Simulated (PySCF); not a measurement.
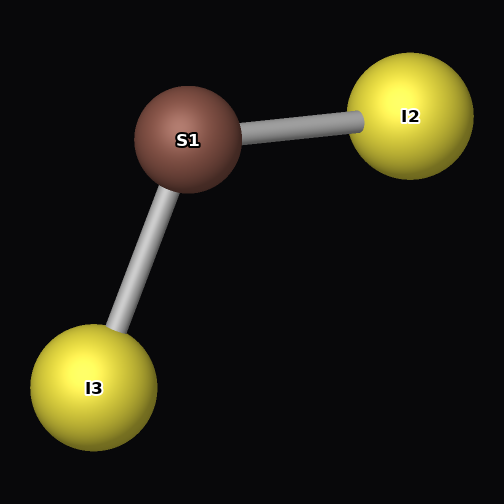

The thickness of each stick grows with its Mayer bond order. The computed structure is the end point of a PBE/def2-SVP with core potentials optimisation. Level of theory: PBE/def2-SVP, core potentials on I (PySCF 2.14.0).

List the Mayer bond orders of S1–I2 (one bond of each equivalent set).

```csv
bond,Mayer order,length (Å)
S1–I2,1.04,2.443
```

The PySCF run behind this (3 atoms in its input) took 7.5 s on 4 threads (processor not recorded).
